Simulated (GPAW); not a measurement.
## Collinear magnetic orders of Co2 Ta6 Co2 110 with GPAW

Aim: find out whether Co2 Ta6 Co2 110 carries moments, and which collinear order costs least.

Method: PBE; plane waves with GPAW's PAW setups, scalar-relativistic, in GPAW 26.7.0.

## (1) Starting point

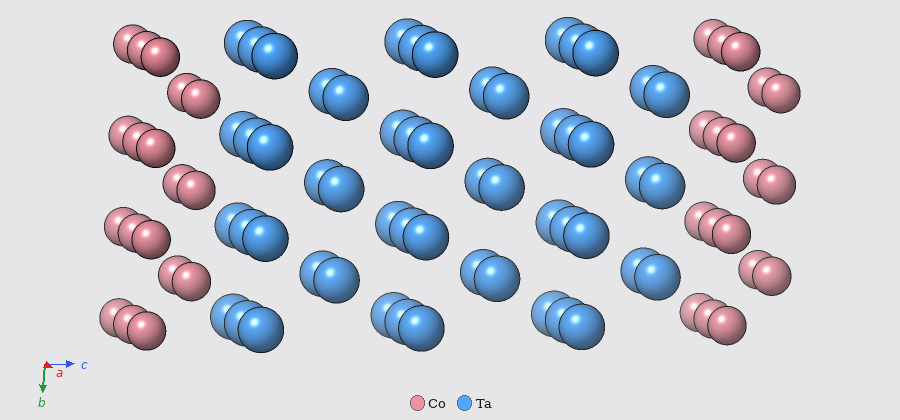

The starting structure, seen from the side, with the c axis across the page (cobalt pink, tantalum blue). 2×3×1 cells are drawn. Some periodic images of atoms are drawn too.

The cell holds 10 atoms: 4 Co and 6 Ta. Its edges and angles: a = 2.860 Å, b = 2.860 Å, c = 30.316 Å, α = 90.0°, β = 90.0°, γ = 109.5°. ideal sites on the substrate's mesh, layer spacings from atomic volumes, unrelaxed, 12 A of vacuum. Vacuum lies along c.

Coordinates:

```cif
data_structure
_symmetry_space_group_name_H-M 'P 1'
_symmetry_Int_Tables_number 1
_cell_length_a 2.8605
_cell_length_b 2.8605
_cell_length_c 30.3164
_cell_angle_alpha 90.000
_cell_angle_beta 90.000
_cell_angle_gamma 109.471
_cell_volume 233.87
loop_
_atom_site_label
_atom_site_type_symbol
_atom_site_fract_x
_atom_site_fract_y
_atom_site_fract_z
_atom_site_occupancy
Co1 Co 0.00000 0.00000 0.19791 1
Co2 Co 0.50000 0.50000 0.24537 1
Ta3 Ta 0.00000 0.00000 0.30759 1
Ta4 Ta 0.50000 0.50000 0.38455 1
Ta5 Ta 0.00000 0.00000 0.46152 1
Ta6 Ta 0.50000 0.50000 0.53848 1
Ta7 Ta 0.00000 0.00000 0.61545 1
Ta8 Ta 0.50000 0.50000 0.69241 1
Co9 Co 0.00000 0.00000 0.75463 1
Co10 Co 0.50000 0.50000 0.80209 1
```

## (2) Start 1: ferro ++++

The parallel start comes first: it fits the smallest cell, keeps the most symmetry and shows whether parallel moments form.

order1.py

```python
import json
import numpy as np
from ase import Atoms
from ase.parallel import paropen, parprint
from gpaw import GPAW

atoms = Atoms(['Co', 'Co', 'Ta', 'Ta', 'Ta', 'Ta', 'Ta', 'Ta', 'Co', 'Co'],
    cell=[[1.6515, -2.335574, 0.0],
         [1.6515, 2.335574, 0.0],
         [0.0, 0.0, 30.316395]],
    scaled_positions=[[0.0, 0.0, 0.197913],
         [0.5, 0.5, 0.245374],
         [0.0, 0.0, 0.307588],
         [0.5, 0.5, 0.384553],
         [0.0, 0.0, 0.461518],
         [0.5, 0.5, 0.538482],
         [0.0, 0.0, 0.615447],
         [0.5, 0.5, 0.692412],
         [0.0, 0.0, 0.754626],
         [0.5, 0.5, 0.802087]],
    pbc=True,
    magmoms=[1.8, 1.8, 0.0, 0.0, 0.0, 0.0, 0.0, 0.0, 1.8, 1.8])
atoms.calc = GPAW(mode={'name': 'pw', 'ecut': 450},
    xc='PBE',
    kpts={'size': (20, 20, 1), 'gamma': True},
    occupations={'name': 'fermi-dirac', 'width': 0.05},
    convergence={'density': 1e-05, 'energy': 1e-05},
    maxiter=200,
    mixer={'name': 'pulay', 'beta': 0.03, 'nmaxold': 8, 'weight': 100},
    symmetry={'tolerance': 1e-4},
    txt='order1.txt')
e = atoms.get_potential_energy(force_consistent=True)
res = {'free_energy': e, 'energy_sigma0': atoms.get_potential_energy(), 'fermi_energy': atoms.calc.get_fermi_level()}
res['moments'] = atoms.get_magnetic_moments().tolist()
res['total'] = atoms.get_magnetic_moment()
parprint('site moments (muB):', np.round(res['moments'], 3))
parprint(f"total moment: {res['total']:.3f} muB")
parprint(f'free energy: {e:.6f} eV')
atoms.calc.write('order1.gpw')
with paropen('results.json', 'w') as f:
    json.dump(res, f)
```

Command:

```sh
$ OMP_NUM_THREADS=1 mpirun -n 8 gpaw python order1.py > order1.log
```

Numbers of over 12 decimals in the logs are rounded to 6 here.

What it wrote:

```text
site moments (muB): [1.947e+00 1.432e+00 6.000e-03 1.000e-03 3.000e-03 3.000e-03 1.000e-03
 6.000e-03 1.432e+00 1.947e+00]
total moment: 6.771 muB
free energy: -88.071057 eV

--- order1.txt ---
Input parameters:
  mode=PW(ecut=450),
  convergence={'density': 1e-05, 'energy': 1e-05},
  kpts=MonkhorstPack(size=(20, 20, 1), gamma=True),
  maxiter=200,
  mixer=Pulay(name='pulay', nmaxold=8, beta=0.03, weight=100, sigma=0.015, g_ss=None),
  occupations=Occupations(name='fermi-dirac', width=0.05),
  symmetry=Symmetry(tolerance=0.0001),
  xc=XC(name='PBE')

Diagonalizing LCAO Hamiltonian
Converting LCAO to pw mode

           Co

       Co

           Ta

       Ta

           Ta

       Ta

           Ta

       Ta

           Co

       Co

Atoms  # Å, Bohr magnetons
|   | symbol |        x |        y |         z |    initial magnetic moments |
|---|--------|----------|----------|-----------|-----------------------------|
| 0 |     Co | 0.000000 | 0.000000 |  6.000009 | ( 0.0000,  0.0000,  1.8000) |
| 1 |     Co | 1.651500 | 0.000000 |  7.438855 | ( 0.0000,  0.0000,  1.8000) |
| 2 |     Ta | 0.000000 | 0.000000 |  9.324959 | ( 0.0000,  0.0000,  0.0000) |
| 3 |     Ta | 1.651500 | 0.000000 | 11.658261 | ( 0.0000,  0.0000,  0.0000) |
| 4 |     Ta | 0.000000 | 0.000000 | 13.991562 | ( 0.0000,  0.0000,  0.0000) |
| 5 |     Ta | 1.651500 | 0.000000 | 16.324833 | ( 0.0000,  0.0000,  0.0000) |
| 6 |     Ta | 0.000000 | 0.000000 | 18.658134 | ( 0.0000,  0.0000,  0.0000) |
| 7 |     Ta | 1.651500 | 0.000000 | 20.991436 | ( 0.0000,  0.0000,  0.0000) |
| 8 |     Co | 0.000000 | 0.000000 | 22.877540 | ( 0.0000,  0.0000,  1.8000) |
| 9 |     Co | 1.651500 | 0.000000 | 24.316386 | ( 0.0000,  0.0000,  1.8000) |

Unit cell  # Å
| periodic |        x |         y |         z |   lengths |     angles |
|----------|----------|-----------|-----------|-----------|------------|
|      yes | 1.651500 | -2.335574 |  0.000000 |  2.860482 |  90.000000 |
|      yes | 1.651500 |  2.335574 |  0.000000 |  2.860482 |  90.000000 |
|      yes | 0.000000 |  0.000000 | 30.316395 | 30.316395 | 109.471228 |

Number of symmetries: 4

BZ-sampling:
  Number of BZ points: 400
  Number of IBZ points: 111

  Monkhorst-Pack size: [20, 20, 1]
  Monkhorst-Pack shift: [0.025, 0.025, 0.0]

K-points  # in reciprocal-cell coordinates
|     |                                coordinates |     weight |
|-----|--------------------------------------------|------------|
|   0 | ( -0.00000000,  -0.00000000,   0.00000000) | 0.00250000 |
|   1 | (  0.05000000,  -0.05000000,   0.00000000) | 0.00500000 |
|   2 | (  0.05000000,  -0.00000000,   0.00000000) | 0.01000000 |
|   3 | (  0.05000000,   0.05000000,   0.00000000) | 0.00500000 |
|   4 | (  0.10000000,  -0.10000000,   0.00000000) | 0.00500000 |
|   5 | (  0.10000000,  -0.05000000,   0.00000000) | 0.01000000 |
|   6 | (  0.10000000,  -0.00000000,   0.00000000) | 0.01000000 |
|   7 | (  0.10000000,   0.05000000,   0.00000000) | 0.01000000 |
|   8 | (  0.10000000,   0.10000000,   0.00000000) | 0.00500000 |
|   9 | (  0.15000000,  -0.15000000,   0.00000000) | 0.00500000 |
| ... |                                            |            |
| 110 | (  0.50000000,   0.50000000,   0.00000000) | 0.00250000 |

Plane wave coefficients: 5142
Cutoff: 450.000000 eV

Spin-components: 2 (collinear spins)
Bands:           77
Projectors:      60
Spin-degeneracy: 1
Datatype:        complex128

Parallelization:
  kpt:    8
  domain: 1
  band:   1

Density:
  Valence electrons: 114.0
  Components: 2
  Grid points: [ 14  14 150]
  Charge: 0.0  # |e|

Potential:
  Grid points: [ 14  14 150]

species:
  Co:
    name:    Cobalt
    Z:       27.0
    valence: 9
    core:    18
    charge:  0.0  # [|e|]
    compensation charges:
      type: gauss
      rc: 0.32  # [Å]
      lmax: 2
    cutoffs:
      filter: 1.87  # [Å]
      core: 2.55  # [Å]
    projectors
    | kind |    occ | energy [eV] | rcut [Å] |
    |------|--------|-------------|----------|
    |   4s |  2.000 |      -5.469 |    1.005 |
    |   4p |  0.000 |      -1.277 |    1.058 |
    |   3d |  7.000 |      -8.205 |    1.005 |
    |    s |        |      21.742 |    1.005 |
    |    p |        |      25.934 |    1.058 |
    |    d |        |      19.007 |    1.005 |

    Using partial waves for Co as LCAO basis

  Ta:
    name:    Tantalum
    Z:       73.0
    valence: 13
    core:    60
    charge:  0.0  # [|e|]
    compensation charges:
      type: gauss
      rc: 0.42  # [Å]
      lmax: 2
    cutoffs:
      filter: 2.36  # [Å]
      core: 3.45  # [Å]
    projectors
    | kind |    occ | energy [eV] | rcut [Å] |
    |------|--------|-------------|----------|
    |   5s |  2.000 |     -72.790 |    1.365 |
    |   6s |  2.000 |      -5.429 |    1.365 |
    |   5p |  6.000 |     -39.427 |    1.349 |
    |   6p |  0.000 |      -1.396 |    1.349 |
    |   5d |  3.000 |      -3.603 |    1.307 |
    |    d |        |      23.609 |    1.307 |

    Using partial waves for Ta as LCAO basis

Reference energy: -2696645.488028  # eV

eigensolver:
  PPCG
  Converge bands: occupied
  niter=2

density mixing:
  Pulay-Mixer
  Linear mixing parameters: 0.03
  Old densities: 8
  Fourier metric: weight=100, sigma=0.015

occupation numbers:
  Fermi-Dirac:
    width: 0.0500  # eV

poisson solver:
  ecut: 3600.000000  # eV

xc functional:
  name: PBE with 2 nearest neighbor stencil

convergence criteria:
- Maximum integral of absolute [dens]ity change: 1e-05 electrons / valence electron
- Maximum [total energy] change in last 3 cyles: 1e-05 eV / valence electron
- Maximum integral of absolute [eigenst]ate change: 4e-08 eV^2 / valence electron
maximum number of iterations: 200

SCF iterations
|iter     |      energy | eigst |  dens |  magmom |
|---------|-------------|-------|-------|---------|
|iter:   1|       0s |  -90.285306 | +0.23 |       |  +7.2123|
|iter:   2|      17s |  -89.727549 | -1.37 | -1.07 |  +7.1850|
|iter:   3|      34s |  -89.754063 | -2.22 | -1.12 |  +7.1650|
|iter:   4|      51s |  -89.244894 | -2.21 | -1.16 |  +7.1473|
|iter:   5|      68s |  -88.528699 | -1.84 | -1.16 |  +7.0879|
|iter:   6|      85s |  -88.050066 | -1.43 | -1.28 |  +6.9952|
|iter:   7|     102s |  -88.097599 | -2.65 | -1.41 |  +6.9868|
|iter:   8|     118s |  -88.000442 | -3.00 | -1.36 |  +6.9729|
|iter:   9|     135s |  -88.000072 | -1.68 | -1.43 |  +6.8723|
|iter:  10|     151s |  -87.887489 | -2.14 | -1.61 |  +6.8929|
[... 43 iterations left out ...]
|iter:  54|     852s |  -88.017052c| -7.93c| -4.53 |  +6.7713|
|iter:  55|     859s |  -88.017056c| -8.25c| -4.58 |  +6.7713|
|iter:  56|     867s |  -88.017060c| -8.08c| -4.61 |  +6.7712|
|iter:  57|     877s |  -88.017077c| -7.48c| -4.68 |  +6.7711|
|iter:  58|     885s |  -88.017082c| -7.91c| -4.73 |  +6.7710|
|iter:  59|     892s |  -88.017087c| -8.02c| -4.82 |  +6.7710|
|iter:  60|     900s |  -88.017092c| -8.12c| -4.87 |  +6.7709|
|iter:  61|     907s |  -88.017094c| -8.45c| -4.93 |  +6.7709|
|iter:  62|     915s |  -88.017089c| -8.26c| -4.95 |  +6.7708|
|iter:  63|     923s |  -88.017089c| -8.93c| -5.08c|  +6.7708|

Converged in 63 steps
Energy contributions relative to reference atoms: (reference = -2696645.488028)

Energy contributions:
  Kinetic:          92.418902
  Coulomb:         -88.299503
  Zero:             -0.556518
  External:          0.000000
  Xc:              -91.526003
  Entropy:          -0.107936
  Spinorbit:         0.000000
  ----------------------------
  Free energy:     -88.071057
  Extrapolated:    -88.017089

dipole moment: (-53.382102, -0.000000, -0.000173)  # |e|*Ang

Total magnetic moment: (0.000000, 0.000000, 6.770763)

Local magnetic moments
|        x |        y |        z |
|----------|----------|----------|
| 0.000000 | 0.000000 | 1.947442 |  # Co   0
| 0.000000 | 0.000000 | 1.431818 |  # Co   1
| 0.000000 | 0.000000 | 0.006225 |  # Ta   2
| 0.000000 | 0.000000 | 0.000768 |  # Ta   3
| 0.000000 | 0.000000 | 0.003408 |  # Ta   4
| 0.000000 | 0.000000 | 0.003408 |  # Ta   5
| 0.000000 | 0.000000 | 0.000768 |  # Ta   6
| 0.000000 | 0.000000 | 0.006225 |  # Ta   7
| 0.000000 | 0.000000 | 1.431818 |  # Co   8
| 0.000000 | 0.000000 | 1.947442 |  # Co   9

Fermi level: 6.038
Eigenvalues  # (at kpt = [-0.000, -0.000, 0.000])
| band index |      eig [eV] | occ [0-1] |      eig [eV] | occ [0-1] |
|------------|---------------|-----------|---------------|-----------|
|          0 |       -61.175 |     1.000 |       -61.171 |     1.000 |
|        ... |               |           |               |           |
|         47 |         4.256 |     1.000 |         5.733 |     0.998 |
|         48 |         4.477 |     1.000 |         5.750 |     0.997 |
|         49 |         4.479 |     1.000 |         5.934 |     0.889 |
|         50 |         4.598 |     1.000 |         5.934 |     0.889 |
|         51 |         4.841 |     1.000 |         6.020 |     0.588 |
|         52 |         4.855 |     1.000 |         6.061 |     0.385 |
|         53 |         4.858 |     1.000 |         6.129 |     0.139 |
|         54 |         5.225 |     1.000 |         6.225 |     0.023 |
|         55 |         5.384 |     1.000 |         6.243 |     0.016 |
|         56 |         5.434 |     1.000 |         6.255 |     0.013 |
|         57 |         5.698 |     0.999 |         6.351 |     0.002 |
|         58 |         6.196 |     0.040 |         6.457 |     0.000 |
|         59 |         6.198 |     0.039 |         6.552 |     0.000 |
|         60 |         6.212 |     0.030 |         6.635 |     0.000 |
|         61 |         6.579 |     0.000 |         6.651 |     0.000 |
|         62 |         6.621 |     0.000 |         6.906 |     0.000 |
|        ... |               |           |               |           |
|         76 |         9.931 |     0.000 |        10.052 |     0.000 |

No gap
No difference between direct/indirect transitions
```

The job ended after 16 min (8 MPI ranks of Arm Neoverse V2, shared host; peak memory 3.4 GiB).

Spin moment in the augmentation sphere by atom:

```
atom  spin moment in the augmentation sphere (μB)
 Co1                                         1.95
 Co2                                         1.43
 Ta3                                         0.01
 Ta4                                         0.00
 Ta5                                         0.00
 Ta6                                         0.00
 Ta7                                         0.00
 Ta8                                         0.01
 Co9                                         1.43
Co10                                         1.95
```

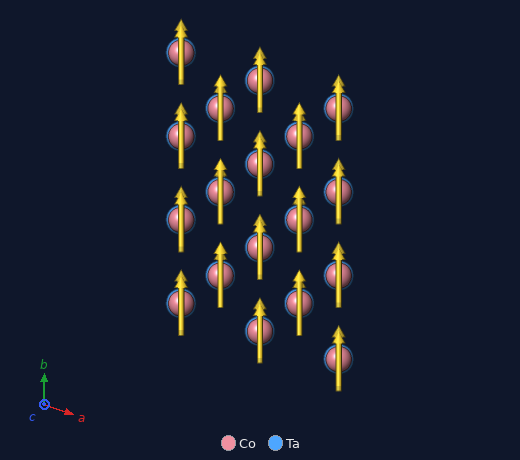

Spin moment in the augmentation sphere as arrows, the longest 1.95 μB. Up and down stand for the sign. Arrows give size and sign along the axis of quantisation, drawn up and down the page. 2×3×1 cells are drawn. Some periodic images of atoms are drawn too.

Read from the output:

```
magnetization : 6.771 μB
final state   : ferromagnetic
```

After 63 cycles the largest moment stands at 1.95 μB.

[end of part 1 of 2]

[Logs and program files are shortened in this print: banners, set-up blocks, solver, clock and traceback lines can be left out without a mark of their own.]

[Logs are printed without paths, hosts, clocks, repeated set-up lines and the standing remarks that a program may print on its own settings, such as how far it seeks lower states.]

[Hosts, paths, dates, database ids (printed as entryN), source tags and the programs' standing remarks are cut or masked in the printed files.]

[Where a cell is said to come from a database of computed structures, the database is the Materials Project.]
